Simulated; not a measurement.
# Changing one interface of Ag/SiC/Ag, part 6 of 7

The clean Ag/SiC/Ag junction against two with a changed interface. Both electrodes are Ag fcc(111); the barrier is SiC wurtzite(0001) (whole bilayers). In the first transport cell, after relaxation, the nearest pair of electrode and barrier is Ag–C at 2.20 Å, along the normal, at the lower face and Ag–Si at 2.84 Å, at a slant, at the upper one. Added layers are forced onto the same net, whatever their own spacing. All share a net of side 2.934 Å, which strains the lower electrode by +0.0 % and the barrier by -5.1 %, against typed lattice constants near PBE's. The first steps treat the bulk electrodes alone.

PBE DFT, plane waves, PAW files (the session's first sound run).

So far, transmission at the Fermi level (a spin, zone mean): step 4 (the open system: T(E), inserted clean, atomic planes in the barrier 8) 0.0291; step 5 (conductance on a fine mesh, inserted clean, atomic planes in the barrier 8) 0.0332.

**8. Conductance, inserted 1 monolayer of Cr at the left face, gap between the electrodes 14.94 Å**

Level of this step: PBE DFT, plane waves, PAW files; ballistic transmission by layer matching between semi-infinite leads.

The conductance of the changed junction, on the mesh and energies of the first conductance run.

Contents of input.yaml:

```yaml
crystal:
  lattice:
    - [2.934, 0.0, 0.0]
    - [-1.467, 2.5409185347, 0.0]
    - [0.0, 0.0, 62.4863683682]
  atoms:
    - { symbol: Ag, position: [0.66666667, 0.33333333, 0.1120244332] }
    - { symbol: Ag, position: [0.0, 0.0, 0.1503152137] }
    - { symbol: Ag, position: [0.33333333, 0.66666667, 0.1886059942] }
    - { symbol: Ag, position: [0.66666667, 0.33333333, 0.2268967747] }
    - { symbol: Ag, position: [0.0, 0.0, 0.2651875552] }
    - { symbol: Ag, position: [0.33333333, 0.66666667, 0.3034783357] }
    - { symbol: Ag, position: [0.66666667, 0.33333333, 0.3417691162] }
    - { symbol: Ag, position: [0.0, 0.0, 0.380100762] }
    - { symbol: Cr, position: [0.33333333, 0.66666667, 0.4167357891], spin: 3.0 }
    - { symbol: C, position: [0.33333333, 0.66666667, 0.4481324123] }
    - { symbol: Si, position: [0.66666667, 0.33333333, 0.4586388036] }
    - { symbol: C, position: [0.66666667, 0.33333333, 0.4891462274] }
    - { symbol: Si, position: [0.33333333, 0.66666667, 0.4998438948] }
    - { symbol: C, position: [0.33333333, 0.66666667, 0.5302129283] }
    - { symbol: Si, position: [0.66666667, 0.33333333, 0.5409358248] }
    - { symbol: C, position: [0.66666667, 0.33333333, 0.5713771722] }
    - { symbol: Si, position: [0.33333333, 0.66666667, 0.5826871274] }
    - { symbol: Ag, position: [0.66666667, 0.33333333, 0.6191370942] }
    - { symbol: Ag, position: [0.0, 0.0, 0.6582308838] }
    - { symbol: Ag, position: [0.33333333, 0.66666667, 0.6965216643] }
    - { symbol: Ag, position: [0.66666667, 0.33333333, 0.7348124448] }
    - { symbol: Ag, position: [0.0, 0.0, 0.7731032253] }
    - { symbol: Ag, position: [0.33333333, 0.66666667, 0.8113940058] }
    - { symbol: Ag, position: [0.66666667, 0.33333333, 0.8496847863] }
    - { symbol: Ag, position: [0.0, 0.0, 0.8879755668] }
magnetization:
  spin_polarized: true
kpoints:
  mp_grid: { grid: [12, 12, 1] }
scf:
  occupations: { method: fermi_dirac, width: 0.1 }
  max_iter: 150
hamiltonian:
  xc: pbe
output:
  transmission:
    kmesh: [36, 36]
    e_range: [-0.26, 0.27]
    de: 0.0375
    leads: [[3, 4], [21, 22]]
```

Command:

```
$ dft run input.yaml --threads 4 --pin off --max-ram 12288MiB --backend cpu --events-out ev --progress --plain --runs-dir out
```

Numbers of over 12 decimals in the logs are rounded to 6 here.

What it wrote:

```text
[...]
Crystal: 25 atoms, lattice volume = 465.839 Å³
Basis set: ecut = 420 eV, 9005 PW (Γ)
Bands: 212, of which v1, the nominal top of the filled ones, is band 175 counted from 1 (174 counted from 0)
Symmetry: 6 space group operations
[...]
k-points: 19 of 144 (time reversal used)
[...]
Starting moments: Σ|m| = 3 μB on 1 of 25 sites
[...]
SCF iter   1: F=—  HF=-128388.893801 eV  |F-HF|=—  |Δ(HF+E_count)|=         —  Δρ=5.64e-2 (↑5.64e-2 ↓4.83e-2)  dr2=5.34e2  dr2_m=1.49e0  M=1.401 μB ∫|m|=1.581 μB  β_m=0.30  ethr=3.10e-3  ⟨swp⟩=6.3  Hψ=32521  notcnv=0  defer=145
[...]
SCF iter  15: F=-128370.969314 eV  HF=-128370.969314 eV  |F-HF|=2.33e-8  |Δ(HF+E_count)|=   6.91e-9  Δρ=6.15e-7 (↑6.15e-7 ↓4.06e-7)  dr2=2.43e-8  dr2_m=3.19e-10  M=2.790 μB ∫|m|=3.069 μB  ethr=2.86e-11  ⟨swp⟩=11.2  Hψ=34676  notcnv=0
SCF 1 converged in 15 iterations: F = -128370.969314 eV  dr2 = 2.43e-8
[...]
transmission: 1122 of 11176 steps passed
transmission: 2238 of 11176 steps passed
[...]
transmission: 11176 of 11176 steps passed
SCF converged after 15 iterations
Magnetization: 2.7903 μB (176.3951 up, 173.6049 down)
Absolute magnetization: 3.0718 μB (∫|ρ↑−ρ↓|, with the PAW one-centre terms)
[...]
Per-site moments (μB) at R_I (Å): [(-0.00135516, 1.209282), (-0.00110955, 1.209282), (-0.00144486, 1.209282), (8.10878478417545e-5, 1.209282), (-0.00280579, 1.209282), (0.00171098, 1.209282), (0.00233603, 1.209282), (0.019946, 1.174709), (2.100981, 0.809268), (-0.067179, 0.749395), (0.010622, 0.749395), (0.00134777, 0.751191), (-0.000151996, 0.751191), (0.000741658, 0.751429), (6.574168592806182e-5, 0.751429), (-9.80 [...]
Free energy (F): -128370.969314 eV
[...]
Internal energy: -128370.705949 eV  (E = F + TS)
E sigma→0 (E₀):  -128370.837631 eV
Entropy (-TS):   -0.263365 eV (-10.535 meV/atom)
Fermi energy:    11.507047 eV
[...]
--- Band table (eV; the first three rows and the last of 38) ---
  k-point 0 ↑: bands = [... 171 lower, 10.1813, 10.1813, 10.3326, 10.3326, 10.4170, 10.4170, 10.6885, 10.7115, ... 33 higher]
  k-point 1 ↑: bands = [... 171 lower, 9.9986, 10.0770, 10.1546, 10.1862, 10.3309, 10.4138, 10.5053, 10.5623, ... 33 higher]
  k-point 2 ↑: bands = [... 171 lower, 9.5234, 9.7665, 9.8522, 10.0432, 10.1833, 10.2559, 10.6466, 10.7553, ... 33 higher]
  k-point 18 ↓: bands = [... 171 lower, 14.5196, 14.5697, 14.6150, 14.6165, 14.6528, 14.6758, 14.6840, 14.7685, ... 33 higher]
--- Transmission ---
  basis      : 61 plane waves across, 44 finite elements along
  points     : 127, standing for a mesh of 36 x 36
[...]
filled         : 40.7 meV under the level at which it is neutral
    channels       : 8.078704e-1 up, 8.078704e-1 down
[...]
slowest decay  : 0.0298 /Å at (0.0556, 0.0000)
[...]
filled         : 69.9 meV under the level at which it is neutral
    channels       : 8.032407e-1 up, 8.032407e-1 down
[...]
slowest decay  : 0.0389 /Å at (0.0278, 0.0278)
  junction   : crystal 0 to crystal 1, 16.07 to 46.41 Å
    transmission   : 1.070819e-2 up, 8.843660e-3 down
[...]
resistance     : 9.0289e-2 Ω µm² beyond half of each lead's own
```

The job ended after 8.4 min (4 threads of Arm Neoverse V1, shared host; peak memory 3.8 GiB).

This step gave:

- transmission at the Fermi level, spin up: 0.01071
- transmission at the Fermi level, spin down: 0.008844
- ballistic conductance of the upper lead: 8.31e14 S/m²
- junction conductance: 1.09e13 S/m²
- error estimates by source, in the log's order: 0.3, 0, 7.1, 33, 17 %
- resistance-area product beyond the leads: 0.09029 Ω um²

Each spin. Table of transmission, zone mean by energy, zero at the Fermi level:

| energy (eV) | transmission, up | transmission, down |
| --- | --- | --- |
| -0.260 | 0.0291 | 0.0121 |
| -0.223 | 0.0285 | 0.0116 |
| -0.185 | 0.0326 | 0.0112 |
| -0.147 | 0.0201 | 0.0107 |
| -0.110 | 0.0160 | 0.0103 |
| -0.072 | 0.0138 | 0.00975 |
| -0.035 | 0.0122 | 0.00926 |
| 0.003 | 0.0107 | 0.00884 |
| 0.040 | 0.0103 | 0.00854 |
| 0.077 | 0.00850 | 0.00821 |
| 0.115 | 0.00766 | 0.00784 |
| 0.152 | 0.00574 | 0.00718 |
| 0.190 | 0.00596 | 0.00689 |
| 0.228 | 0.00432 | 0.00659 |
| 0.265 | 0.00488 | 0.00615 |

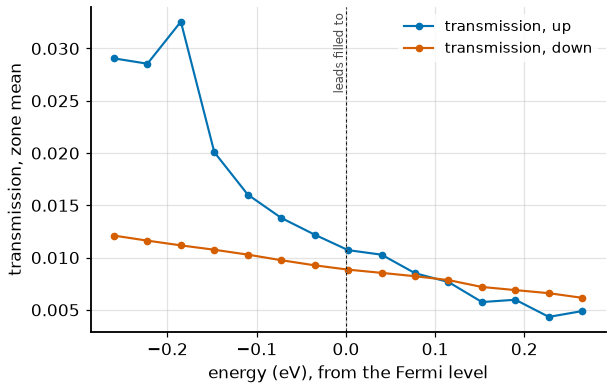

Transmission, zone mean, plotted against energy.

Each spin. Open channels, zone mean against energy, zero at the Fermi level:

```csv
energy (eV),"lower lead, up","upper lead, up","lower lead, down","upper lead, down"
-0.260,0.789,0.790,0.789,0.790
-0.223,0.789,0.789,0.789,0.789
-0.185,0.785,0.789,0.785,0.789
-0.147,0.785,0.785,0.785,0.785
-0.110,0.785,0.785,0.785,0.785
-0.072,0.785,0.785,0.785,0.785
-0.035,0.794,0.785,0.794,0.785
0.003,0.808,0.803,0.808,0.803
0.040,0.826,0.808,0.826,0.808
0.077,0.836,0.826,0.836,0.826
0.115,0.845,0.845,0.845,0.845
0.152,0.836,0.845,0.836,0.845
0.190,0.836,0.836,0.836,0.836
0.228,0.836,0.836,0.836,0.836
0.265,0.831,0.836,0.831,0.836
```

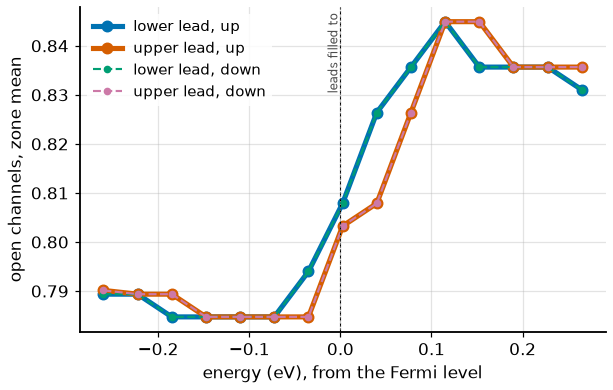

Open channels, zone mean, plotted against energy.

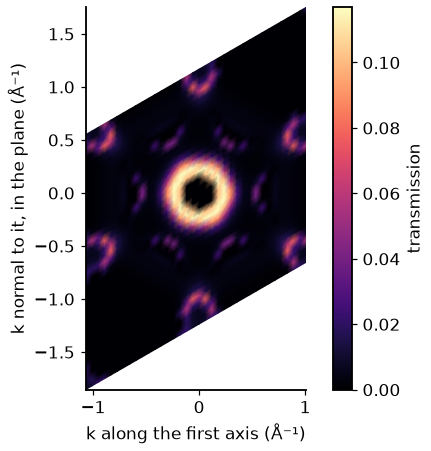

Transmission over k1 and k2. At 0.0025 eV from the Fermi level, spin up.

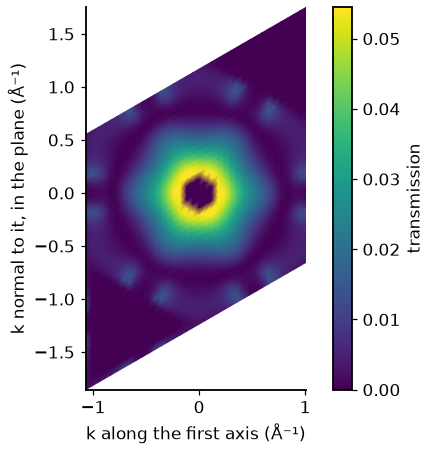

Transmission over k1 and k2. At 0.0025 eV from the Fermi level, spin dn.

G = 1.1e13 S/m² (1/G = 0.0915 Ω µm²), 0.32 times the clean junction. The largest error estimate is 33 %, from the leads' potential steps. In the worse lead the potential repeats within 36 meV, which the program flags as too much for a lead, so G carries that doubt.

**9. Relaxation, 17 atoms, spin none, start network**

This step: PBE DFT, plane waves, PAW files.

System of this step: Ag/1 monolayer of Pt/SiC/Ag. The cell holds 17 atoms: 8 Ag, 1 Pt, 4 C and 4 Si. Its edges and angles: a = 2.934 Å, b = 2.934 Å, c = 44.543 Å, α = 90.0°, β = 90.0°, γ = 120.0°. Vacuum lies along c.

The new interface needs a relaxation of its own, since bond lengths at the faces set the dipole and the overlap. A short slab in vacuum serves: only the barrier and the layers next to it are taken over, and later cells can add or drop layers in the barrier's middle. The dipole correction removes the field that unlike faces would set up across the vacuum.

Contents of input.yaml:

```yaml
crystal:
  lattice:
    - [2.934, 0.0, 0.0]
    - [-1.467, 2.5409185347, 0.0]
    - [0.0, 0.0, 44.5433688895]
  atoms:
    - { symbol: Ag, position: [0.0, 0.0, 0.1796002458] }
    - { symbol: Ag, position: [0.33333333, 0.66666667, 0.2333969282] }
    - { symbol: Ag, position: [0.66666667, 0.33333333, 0.2871936107] }
    - { symbol: Ag, position: [0.0, 0.0, 0.3409902931] }
    - { symbol: Pt, position: [0.33333333, 0.66666667, 0.3927236015] }
    - { symbol: C, position: [0.66666667, 0.33333333, 0.4231717365] }
    - { symbol: Si, position: [0.0, 0.0, 0.4376665597] }
    - { symbol: C, position: [0.0, 0.0, 0.482093782] }
    - { symbol: Si, position: [0.66666667, 0.33333333, 0.4965886052] }
    - { symbol: C, position: [0.66666667, 0.33333333, 0.5410158275] }
    - { symbol: Si, position: [0.0, 0.0, 0.5555106507] }
    - { symbol: C, position: [0.0, 0.0, 0.599937873] }
    - { symbol: Si, position: [0.66666667, 0.33333333, 0.6144326961] }
    - { symbol: Ag, position: [0.0, 0.0, 0.6590097069] }
    - { symbol: Ag, position: [0.33333333, 0.66666667, 0.7128063893] }
    - { symbol: Ag, position: [0.66666667, 0.33333333, 0.7666030718] }
    - { symbol: Ag, position: [0.0, 0.0, 0.8203997542] }
kpoints:
  mp_grid: { grid: [12, 12, 1] }
scf:
  occupations: { method: fermi_dirac, width: 0.1 }
  max_iter: 150
hamiltonian:
  xc: pbe
efield:
  axis: 3
  dipole_correction: true
relax:
  f_tol: 0.04
  max_steps: 60
output:
  forces: true
```

What it wrote:

```text
[...]
Crystal: 17 atoms, lattice volume = 332.073 Å³
Basis set: ecut = 420 eV, 6413 PW (Γ), exchange–correlation on 40×40×600 points (8 copies of the dense FFT grid, shifted against one another)
Bands: 122, of which v1, the nominal top of the filled ones, is band 101 counted from 1 (100 counted from 0)
Symmetry: 6 space group operations
[...]
- { symbol: C, position: [0.666667, 0.333333, 0.541262] }
[...]
- { symbol: C, position: [1.6118482499154448e-17, -2.1769078960849035e-17, 0.599012] }
    - { symbol: Si, position: [0.666667, 0.333333, 0.614950] }
[...]
- { symbol: Ag, position: [0.333333, 0.666667, 0.720907] }
    - { symbol: Ag, position: [0.666667, 0.333333, 0.774234] }
[...]
[key lines of the parts left out:]
SCF converged after 6 iterations
Free energy (F): -76791.965495 eV
Fermi energy:    9.391661 eV
Dipole field:    D = -0.000768 V/Å  (p = -0.001409 e·Å, saw-weighted, corrected)
Work function:   Φ+ = 4.4455 eV   Φ− = 4.4113 eV
```

The job ended after 2.1 min (4 threads; peak memory 1.4 GiB; 8.3 min of CPU time).

The steps of the relaxation:

```csv
step,energy less that of the first step (eV),largest force component (eV/Å)
1,0.0000,5.2943
2,-1.2110,2.0821
3,-1.5012,0.8231
4,-1.5699,0.3187
5,-1.5742,0.0865
6,-1.5745,0.0651
7,-1.5746,0.0069
```

The run keeps the 6 symmetry operations that it works with, so distortions that break them were not tested.

The atoms that moved most (Å):

```csv
atom,dx,dy,dz,length
Ag4,0.000,0.000,-0.390,0.390
Pt5,0.000,0.000,-0.387,0.387
Ag3,0.000,0.000,-0.368,0.368
Ag15,0.000,0.000,0.361,0.361
Ag2,0.000,0.000,-0.349,0.349
Ag16,0.000,0.000,0.340,0.340
Ag1,0.000,0.000,-0.329,0.329
Ag17,0.000,0.000,0.323,0.323
```

The largest force component on a free atom ends at 0.0069 eV/Å. At one or more of this run's solves the program warned of density in the dipole ramp over its bound, where dipole, forces and levels can be off.

**10. Transmission over a wide range of energy, inserted 1 monolayer of Pt at the left face, gap between the electrodes 14.87 Å**

This step: PBE DFT, plane waves, PAW files; ballistic transmission by layer matching between semi-infinite leads.

System of this step: Ag/1 monolayer of Pt/SiC/Ag. The cell holds 25 atoms: 16 Ag, 1 Pt, 4 C and 4 Si. Its edges and angles: a = 2.934 Å, b = 2.934 Å, c = 62.399 Å, α = 90.0°, β = 90.0°, γ = 120.0°. Regions: left electrode, 8 atoms (8 Ag); barrier, 9 atoms (1 Pt, 4 C and 4 Si); right electrode, 8 atoms (8 Ag). Vacuum lies along c.

A wide window again for the changed junction, to set beside the clean one.

Contents of input.yaml:

```yaml
crystal:
  lattice:
    - [2.934, 0.0, 0.0]
    - [-1.467, 2.5409185347, 0.0]
    - [0.0, 0.0, 62.3989046672]
  atoms:
    - { symbol: Ag, position: [0.66666667, 0.33333333, 0.1121814563] }
    - { symbol: Ag, position: [0.0, 0.0, 0.1505259085] }
    - { symbol: Ag, position: [0.33333333, 0.66666667, 0.1888703607] }
    - { symbol: Ag, position: [0.66666667, 0.33333333, 0.2272148128] }
    - { symbol: Ag, position: [0.0, 0.0, 0.265559265] }
    - { symbol: Ag, position: [0.33333333, 0.66666667, 0.3039037172] }
    - { symbol: Ag, position: [0.66666667, 0.33333333, 0.3422481693] }
    - { symbol: Ag, position: [0.0, 0.0, 0.3802975628] }
    - { symbol: Pt, position: [0.33333333, 0.66666667, 0.4172749563] }
    - { symbol: C, position: [0.66666667, 0.33333333, 0.4475104223] }
    - { symbol: Si, position: [0.0, 0.0, 0.4578780235] }
    - { symbol: C, position: [0.0, 0.0, 0.4884034692] }
    - { symbol: Si, position: [0.66666667, 0.33333333, 0.4991588178] }
    - { symbol: C, position: [0.66666667, 0.33333333, 0.5295124333] }
    - { symbol: Si, position: [0.0, 0.0, 0.5403076994] }
    - { symbol: C, position: [0.0, 0.0, 0.5707368554] }
    - { symbol: Si, position: [0.66666667, 0.33333333, 0.5821146688] }
    - { symbol: Ag, position: [0.0, 0.0, 0.6186029884] }
    - { symbol: Ag, position: [0.33333333, 0.66666667, 0.6577518307] }
    - { symbol: Ag, position: [0.66666667, 0.33333333, 0.6960962828] }
    - { symbol: Ag, position: [0.0, 0.0, 0.734440735] }
    - { symbol: Ag, position: [0.33333333, 0.66666667, 0.7727851872] }
    - { symbol: Ag, position: [0.66666667, 0.33333333, 0.8111296393] }
    - { symbol: Ag, position: [0.0, 0.0, 0.8494740915] }
    - { symbol: Ag, position: [0.33333333, 0.66666667, 0.8878185437] }
kpoints:
  mp_grid: { grid: [12, 12, 1] }
scf:
  occupations: { method: fermi_dirac, width: 0.1 }
  max_iter: 150
hamiltonian:
  xc: pbe
output:
  transmission:
    kmesh: [18, 18]
    e_range: [-2, 3]
    de: 0.1
    leads: [[3, 4], [21, 22]]
  dos: { projected: true, e_range: [-6, 5], de: 0.05 }
  write_potential: true
  write_density: true
  volumetric_format: npy
```

What it wrote:

```text
[...]
Crystal: 25 atoms, lattice volume = 465.187 Å³
Basis set: ecut = 420 eV, 8981 PW (Γ)
Bands: 213, of which v1, the nominal top of the filled ones, is band 177 counted from 1 (176 counted from 0)
Symmetry: 6 space group operations
[...]
k-points: 19 of 144 (time reversal used)
[...]
--- Transmission ---
  basis      : 61 plane waves across, 59 finite elements along
  points     : 37, standing for a mesh of 18 x 18
[...]
channels       : 8.055556e-1 a spin
[...]
slowest decay  : 0.0331 /Å at (0.0556, 0.0000)
[...]
channels       : 8.240741e-1 a spin
[...]
slowest decay  : 0.0794 /Å at (0.0000, 0.0000)
  junction   : crystal 0 to crystal 1, 14.68 to 46.33 Å
    transmission   : 2.558746e-2 a spin
[...]
[key lines of the parts left out:]
SCF converged after 9 iterations
Free energy (F): -137516.435719 eV
Fermi energy:    11.832500 eV
```

The job ended after 2.8 min (4 threads; peak memory 3.4 GiB).

At the Fermi level the transmission is 0.026, as a zone mean for one spin on this coarse mesh. In the worse lead the potential repeats within 36 meV, which the program flags as too much for a lead, so G carries that doubt.

**11. Conductance, inserted 1 monolayer of Pt at the left face, gap between the electrodes 14.87 Å**

The conductance of the changed junction, on the mesh and energies of the first conductance run.

Edit input.yaml of step 10 so:

```diff
@@ -40,9 +40,5 @@
   transmission:
-    kmesh: [18, 18]
-    e_range: [-2, 3]
-    de: 0.1
+    kmesh: [36, 36]
+    e_range: [-0.26, 0.27]
+    de: 0.0375
     leads: [[3, 4], [21, 22]]
-  dos: { projected: true, e_range: [-6, 5], de: 0.05 }
-  write_potential: true
-  write_density: true
-  volumetric_format: npy
```

What it wrote:

```text
[...]
Crystal: 25 atoms, lattice volume = 465.187 Å³
Basis set: ecut = 420 eV, 8981 PW (Γ)
Bands: 213, of which v1, the nominal top of the filled ones, is band 177 counted from 1 (176 counted from 0)
Symmetry: 6 space group operations
[...]
k-points: 19 of 144 (time reversal used)
[...]
channels       : 8.078704e-1 a spin
[...]
slowest decay  : 0.0341 /Å at (0.0556, 0.0000)
[...]
filled         : 69.5 meV under the level at which it is neutral
    channels       : 8.032407e-1 a spin
[...]
slowest decay  : 0.0390 /Å at (0.0278, 0.0278)
  junction   : crystal 0 to crystal 1, 14.68 to 46.33 Å
    transmission   : 3.161940e-2 a spin
[...]
resistance     : 3.1278e-2 Ω µm² beyond half of each lead's own
[key lines of the parts left out:]
SCF converged after 9 iterations
Free energy (F): -137516.435719 eV
Fermi energy:    11.832500 eV
```

Wall time 2.9 min (4 threads); peak memory 2.9 GiB; 11 min of CPU time.

One spin. Transmission, zone mean against energy, zero at the Fermi level:

```csv
energy (eV),"transmission, zone mean"
-0.260,0.0401
-0.223,0.0402
-0.185,0.0418
-0.147,0.0358
-0.110,0.0351
-0.072,0.0310
-0.035,0.0331
0.003,0.0316
0.040,0.0273
0.077,0.0264
0.115,0.0260
0.152,0.0210
0.190,0.0206
0.228,0.0188
0.265,0.0209
```

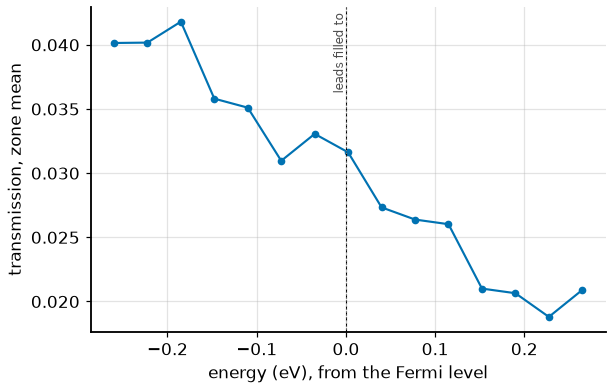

Transmission, zone mean against energy.

G = 3.1e13 S/m² (1/G = 0.0325 Ω µm²), 0.89 times the clean junction, a change inside the error estimates. The largest error estimate is 32 %, from the leads' potential steps. In the worse lead the potential repeats within 36 meV, which the program flags as too much for a lead, so G carries that doubt.

**12. The runs side by side**

This step: Conductance with and without an inserted layer.

No new run: the results side by side.

Ladder, by row:

```csv
level,run,G (S/m²),resistance beyond half of each lead's own (Ω µm²),core seconds
clean,converged,3.45e13,0.02782,686.4
1 monolayer of Cr at the left face,converged,1.09e13,0.09029,1930
1 monolayer of Pt at the left face,converged,3.08e13,0.03128,656.9
```

[end of part 6 of 7]

[Logs are printed without paths, hosts, clocks, repeated set-up lines and the standing remarks that a program may print on its own settings, such as how far it seeks lower states.]

[Hosts, paths, dates, database ids (printed as entryN), source tags and the programs' standing remarks are cut or masked in the printed files.]
